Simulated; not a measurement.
Consider ZnSnI$_{6}$.

Input file:

```
crystal:
  lattice:
    - [0.0, 5.7181779358, 5.7181779358]
    - [5.7181779358, 0.0, 5.7181779358]
    - [5.7181779358, 5.7181779358, 0.0]
  atoms:
    - { symbol: Zn, position: [0.5, 0.5, 0.5] }
    - { symbol: Sn, position: [0.0, 0.0, 0.0] }
    - { symbol: I, position: [0.7455995946, 0.2544004054, 0.2544004054] }
    - { symbol: I, position: [0.2544004054, 0.7455995946, 0.7455995946] }
    - { symbol: I, position: [0.2544004054, 0.7455995946, 0.2544004054] }
    - { symbol: I, position: [0.7455995946, 0.2544004054, 0.7455995946] }
    - { symbol: I, position: [0.2544004054, 0.2544004054, 0.7455995946] }
    - { symbol: I, position: [0.7455995946, 0.7455995946, 0.2544004054] }
kpoints:
  mp_grid: { grid: [4, 4, 4] }
  band_path:
    path:
      - [0.0, 0.0, 0.0]
      - [0.5, 0.0, 0.5]
      - [0.625, 0.25, 0.625]
      - [0.375, 0.375, 0.75]
      - [0.5, 0.5, 0.5]
      - [0.5, 0.25, 0.75]
    npoints: 1
hamiltonian:
  xc: r2scan
  dispersion: rvv10
scf:
  occupations: { method: fermi_dirac, width: 0.03 }
  n_extra_bands: 6
output:
  forces: true
  stress: true
  eigenvalues: true
  write_density: true
  write_potential: true
  elf: true
  volumetric_format: npy
```

Command:

```sh
dft run input.yaml --threads 4 --pin off --max-ram 4608MiB --backend cpu --events-out ev --progress --plain --runs-dir out
```

Below, planes, directions and counts refer to the conventional cell (a = 11.44 Å, b = 11.44 Å, c = 11.44 Å, α = 90.00°, β = 90.00°, γ = 90.00°).

Space group Fm-3m; a cell that goes back to a database of computed crystals (as listed there, or changed since), not necessarily the ambient phase; started from the MgZrF6-225 prototype, which need not be the ambient phase.

These are results of DFT, r2SCAN+rVV10, plane waves, PAW, not measurements.

Predict the valence pseudo-density and electron localisation function between the atoms.

Zn–I (2.81 Å): ρ at the midpoint is about 0.29 e/Å³, with its minimum of 0.25 e/Å³ about 1.2 Å from Zn; the ELF is about 0.50 at the midpoint and 0.15 at its lowest between the atoms.
Sn–I (2.91 Å): ρ at the midpoint is about 0.32 e/Å³; the ELF peaks at about 0.65 in the valence shell of I, 1.2 Å from its nucleus, and is about 0.55 at the midpoint.

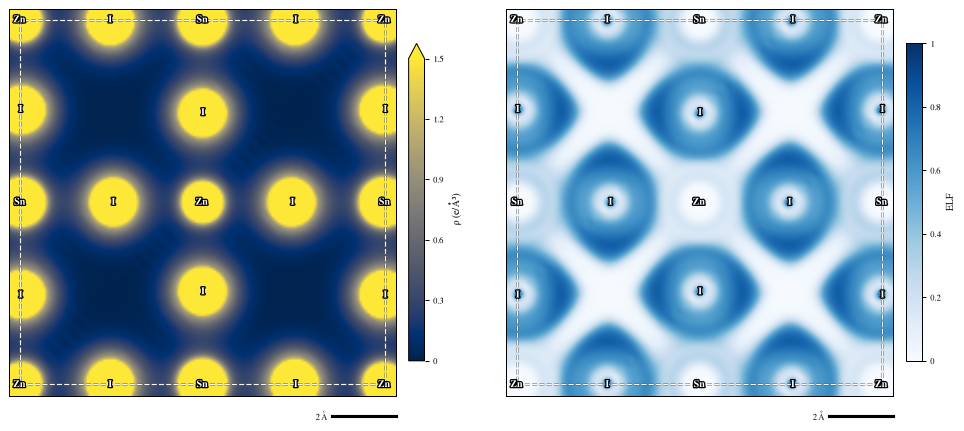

Computed valence pseudo-density and electron localisation function on the (010) plane of the conventional cell, in this order. 

Timing: the r2SCAN+rVV10 single point behind this (8 atoms in its input) took 25 s on 4 threads of Arm Neoverse V1, with a peak memory of 2.7 GiB. The host was shared with other jobs. The program was a development build.
